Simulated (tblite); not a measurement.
## Run report: C4H3O (charge −1), geometry relaxation

System: C4H3O, charge −1.
Method: GFN2-xTB geometry optimisation, gas phase (tblite 0.8.0).

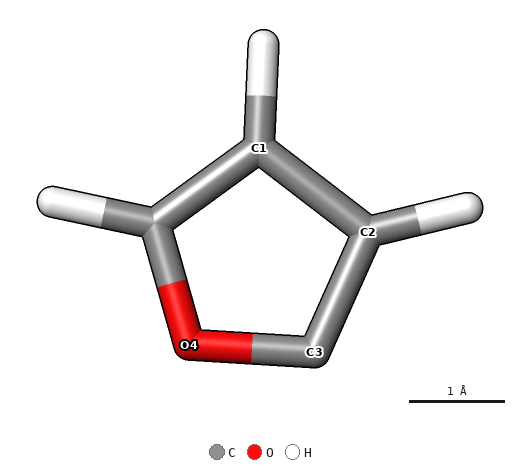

*The starting structure (stick view, seen on its broad side; atoms are numbered from 1 in the order of the input).*

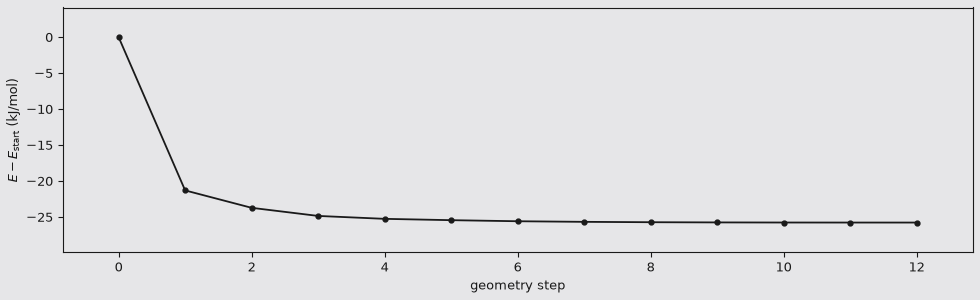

*Progress of the relaxation, step by step (steps are counted from 0).*

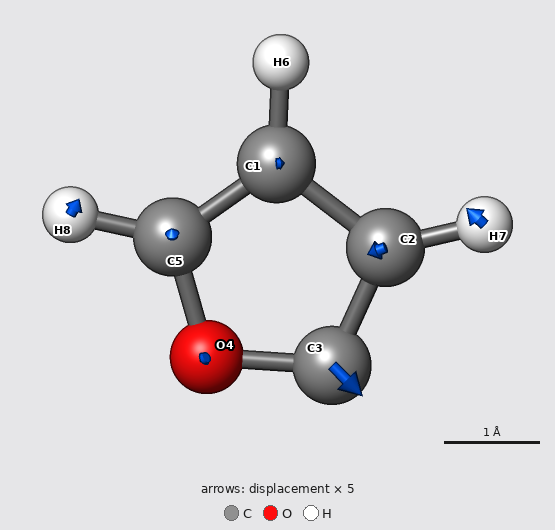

*The starting structure with the displacements as blue arrows, magnified 5 times (ball-and-stick view, seen at a tilt). The two geometries are laid on each other by the best rigid fit.*

The largest move after the best rigid fit is that of C3, 0.093 Å. By element the largest moves are C 0.093 Å, H 0.053 Å, O 0.022 Å. Distances before and after: C3–O4 1.321 → 1.405 Å, C1–C2 1.451 → 1.417 Å, O4–C5 1.328 → 1.355 Å, C5–H8 1.100 → 1.083 Å. Among the angles that change: C1–C2–C3 103.6° → 110.3°, C2–C3–O4 110.5° → 103.9°, C1–C2–H7 128.7° → 124.1°. The energy falls by 25.8 kJ/mol in 12 geometry steps. The largest force component goes from 3.8 to 0.005 eV/Å. (Atoms are counted from 1 in the order of the input.)

These pictures come from the run below.

**Input file**
```
{"job": {"kind": "relax", "xc": "GFN2-xTB", "basis": "xTB"}, "charge": -1, "multiplicity": 1}
C      0.405300     0.917600    -0.247700
C     -0.934700     0.362100    -0.298500
C     -0.767200    -0.936000     0.169500
O      0.503300    -1.169100     0.444300
C      1.208300    -0.065100     0.228100
H      0.671300     1.931700    -0.531100
H     -1.849200     0.839200    -0.597400
H      2.291400    -0.102100     0.416500
```

The first line tells a small driver script what to run in tblite; the rest is the geometry in Å.

Launched with:
```bash
OMP_NUM_THREADS=1 python <driver script> task.json out
```

**Log**
```
step      E/eV     max force
  0    -387.54551    4.037
  1    -387.76629    0.838
  2    -387.79138    0.487
  3    -387.80306    0.254
  4    -387.80726    0.182
  5    -387.80917    0.125
  6    -387.81072    0.108
  7    -387.81158    0.075
  8    -387.81212    0.064
  9    -387.81240    0.059
 10    -387.81255    0.036
 11    -387.81260    0.019
 12    -387.81261    0.005
```

**Trajectory as extended XYZ (Å, eV, eV/Å), 13 frames, from step=0 to step=12**
```
8
Properties=species:S:1:pos:R:3:forces:R:3 step=0 energy=-387.54551
C     0.4053    0.9176   -0.2477   -1.2950   0.6130  -0.3780
C    -0.9347    0.3621   -0.2985    2.4460   0.0170   0.5100
C    -0.7672   -0.9360    0.1695   -3.7670  -1.4140  -0.3290
O     0.5033   -1.1691    0.4443    1.2480  -0.6550   0.6090
C     1.2083   -0.0651    0.2281    1.5490   1.0850  -0.2540
H     0.6713    1.9317   -0.5311    0.2580  -0.0010   0.0500
H    -1.8492    0.8392   -0.5974   -0.0740   0.2360  -0.1050
H     2.2914   -0.1021    0.4165   -0.3650   0.1200  -0.1020
8
Properties=species:S:1:pos:R:3:forces:R:3 step=1 energy=-387.76629
C     0.3868    0.9263   -0.2531    0.6270   0.0080   0.1520
C    -0.8998    0.3623   -0.2912   -0.3840  -0.2760   0.1110
C    -0.8211   -0.9562    0.1647   -0.6150  -0.5680  -0.0440
O     0.5211   -1.1784    0.4530   -0.1180   0.1350   0.0930
C     1.2305   -0.0496    0.2244   -0.5920   0.4460  -0.3840
H     0.6750    1.9317   -0.5304    0.1200   0.1480  -0.0240
H    -1.8503    0.8426   -0.5989    0.6880  -0.0720   0.1140
H     2.2862   -0.1004    0.4151    0.2740   0.1800  -0.0180
8
Properties=species:S:1:pos:R:3:forces:R:3 step=2 energy=-387.79138
C     0.3943    0.9272   -0.2513   -0.1110   0.2250  -0.0580
C    -0.9022    0.3583   -0.2889   -0.0800  -0.4400   0.1920
C    -0.8350   -0.9663    0.1637   -0.1890  -0.1020  -0.0870
O     0.5211   -1.1773    0.4551   -0.2040   0.1860   0.0180
C     1.2238   -0.0416    0.2185    0.0670  -0.2150  -0.0210
H     0.6771    1.9338   -0.5307    0.1010   0.1180  -0.0170
H    -1.8403    0.8418   -0.5973    0.4650   0.0300   0.0480
H     2.2897   -0.0976    0.4147   -0.0500   0.1970  -0.0740
8
Properties=species:S:1:pos:R:3:forces:R:3 step=3 energy=-387.80306
C     0.3948    0.9320   -0.2518   -0.2130  -0.1340   0.0330
C    -0.9038    0.3485   -0.2842    0.1130  -0.1170   0.0910
C    -0.8454   -0.9728    0.1615    0.0930  -0.0320  -0.0140
O     0.5177   -1.1736    0.4566   -0.1680   0.0100   0.0260
C     1.2229   -0.0420    0.2156   -0.0300  -0.0850  -0.0380
H     0.6799    1.9369   -0.5311    0.0600   0.1200  -0.0260
H    -1.8277    0.8422   -0.5959    0.2380   0.0810  -0.0030
H     2.2901   -0.0928    0.4131   -0.0930   0.1570  -0.0690
8
Properties=species:S:1:pos:R:3:forces:R:3 step=4 energy=-387.80726
C     0.3919    0.9308   -0.2511   -0.0830   0.0260  -0.0070
C    -0.9023    0.3429   -0.2808    0.0040   0.0460  -0.0020
C    -0.8488   -0.9769    0.1605    0.1510  -0.0370   0.0330
O     0.5134   -1.1723    0.4578   -0.0510  -0.0940   0.0370
C     1.2210   -0.0425    0.2131   -0.0010  -0.1050   0.0090
H     0.6822    1.9405   -0.5318   -0.0210  -0.0540   0.0170
H    -1.8179    0.8438   -0.5953    0.1170   0.0930  -0.0250
H     2.2889   -0.0879    0.4112   -0.1160   0.1250  -0.0630
8
Properties=species:S:1:pos:R:3:forces:R:3 step=5 energy=-387.80917
C     0.3899    0.9311   -0.2509    0.0050  -0.0440   0.0240
C    -0.9021    0.3414   -0.2795    0.0280   0.0440  -0.0070
C    -0.8477   -0.9794    0.1607    0.0840  -0.0030   0.0280
O     0.5109   -1.1734    0.4590    0.0380  -0.0930   0.0300
C     1.2200   -0.0444    0.2121   -0.0670  -0.0260  -0.0090
H     0.6827    1.9408   -0.5317   -0.0380  -0.0790   0.0220
H    -1.8117    0.8460   -0.5954    0.0190   0.1060  -0.0440
H     2.2865   -0.0837    0.4094   -0.0680   0.0950  -0.0450
8
Properties=species:S:1:pos:R:3:forces:R:3 step=6 energy=-387.81072
C     0.3882    0.9301   -0.2501    0.0570  -0.0410   0.0240
C    -0.9012    0.3407   -0.2784   -0.0170   0.0280  -0.0170
C    -0.8451   -0.9812    0.1613   -0.0260  -0.0010   0.0190
O     0.5097   -1.1760    0.4605    0.0960  -0.0480   0.0100
C     1.2177   -0.0465    0.2112   -0.0260  -0.0020   0.0070
H     0.6824    1.9395   -0.5312   -0.0400  -0.0860   0.0250
H    -1.8065    0.8501   -0.5966   -0.0240   0.0850  -0.0420
H     2.2833   -0.0783    0.4070   -0.0190   0.0630  -0.0270
8
Properties=species:S:1:pos:R:3:forces:R:3 step=7 energy=-387.81158
C     0.3879    0.9288   -0.2493    0.0400  -0.0460   0.0180
C    -0.9011    0.3407   -0.2781   -0.0250  -0.0090  -0.0070
C    -0.8439   -0.9821    0.1620   -0.0690   0.0100   0.0090
O     0.5106   -1.1782    0.4615    0.0720  -0.0080  -0.0100
C     1.2163   -0.0482    0.2110    0.0060   0.0100   0.0140
H     0.6815    1.9373   -0.5305   -0.0250  -0.0570   0.0180
H    -1.8038    0.8540   -0.5980   -0.0310   0.0600  -0.0320
H     2.2809   -0.0740    0.4051    0.0310   0.0400  -0.0110
8
Properties=species:S:1:pos:R:3:forces:R:3 step=8 energy=-387.81212
C     0.3881    0.9272   -0.2485    0.0020  -0.0320   0.0050
C    -0.9014    0.3405   -0.2779   -0.0290  -0.0190  -0.0020
C    -0.8442   -0.9825    0.1627   -0.0570   0.0060   0.0060
O     0.5123   -1.1799    0.4619    0.0140   0.0130  -0.0200
C     1.2156   -0.0493    0.2112    0.0320   0.0060   0.0190
H     0.6805    1.9348   -0.5297   -0.0090  -0.0250   0.0110
H    -1.8024    0.8578   -0.5995   -0.0140   0.0290  -0.0170
H     2.2799   -0.0702    0.4035    0.0600   0.0220   0.0000
8
Properties=species:S:1:pos:R:3:forces:R:3 step=9 energy=-387.81240
C     0.3882    0.9258   -0.2481   -0.0190  -0.0170  -0.0030
C    -0.9020    0.3401   -0.2780   -0.0190  -0.0140   0.0000
C    -0.8454   -0.9827    0.1631   -0.0230   0.0020   0.0050
O     0.5133   -1.1805    0.4618   -0.0250   0.0130  -0.0180
C     1.2159   -0.0498    0.2116    0.0300   0.0020   0.0140
H     0.6798    1.9330   -0.5291   -0.0020  -0.0060   0.0060
H    -1.8019    0.8602   -0.6006    0.0000   0.0090  -0.0070
H     2.2805   -0.0679    0.4028    0.0580   0.0120   0.0030
8
Properties=species:S:1:pos:R:3:forces:R:3 step=10 energy=-387.81255
C     0.3880    0.9247   -0.2479   -0.0190  -0.0040  -0.0050
C    -0.9028    0.3397   -0.2780   -0.0070  -0.0030   0.0010
C    -0.8465   -0.9828    0.1635    0.0050  -0.0020   0.0040
O     0.5135   -1.1807    0.4614   -0.0350   0.0050  -0.0080
C     1.2166   -0.0499    0.2121    0.0160  -0.0010   0.0070
H     0.6794    1.9319   -0.5286    0.0000   0.0020   0.0030
H    -1.8017    0.8618   -0.6013    0.0060  -0.0020  -0.0010
H     2.2820   -0.0664    0.4024    0.0340   0.0040   0.0010
8
Properties=species:S:1:pos:R:3:forces:R:3 step=11 energy=-387.81260
C     0.3877    0.9242   -0.2479   -0.0070   0.0010  -0.0030
C    -0.9032    0.3396   -0.2780    0.0010   0.0030   0.0010
C    -0.8469   -0.9828    0.1637    0.0100  -0.0010   0.0010
O     0.5130   -1.1806    0.4611   -0.0190   0.0000   0.0000
C     1.2171   -0.0499    0.2124    0.0030  -0.0010   0.0020
H     0.6792    1.9315   -0.5284   -0.0020   0.0020   0.0020
H    -1.8016    0.8623   -0.6016    0.0050  -0.0030   0.0000
H     2.2832   -0.0658    0.4023    0.0100   0.0000  -0.0020
8
Properties=species:S:1:pos:R:3:forces:R:3 step=12 energy=-387.81261
C     0.3876    0.9241   -0.2479    0.0010   0.0000  -0.0010
C    -0.9033    0.3396   -0.2780    0.0020   0.0020   0.0000
C    -0.8468   -0.9829    0.1638    0.0030   0.0000   0.0000
O     0.5126   -1.1806    0.4610   -0.0050  -0.0010   0.0020
C     1.2172   -0.0498    0.2125    0.0000  -0.0010   0.0000
H     0.6791    1.9315   -0.5283   -0.0030   0.0010   0.0020
H    -1.8015    0.8622   -0.6016    0.0020  -0.0020  -0.0010
H     2.2836   -0.0658    0.4023    0.0010  -0.0010  -0.0030
```

**Results in brief**

- outcome: converged
- total energy: −387.8126 eV
- hardware: 1 CPU thread, shared host
- peak memory: 0.43 GiB

Cost: the GFN2-xTB geometry optimisation behind this (8 atoms in its input) took 0.04 s (wall time) on one thread of Arm Neoverse V2. The machine was shared, so the time is rough.
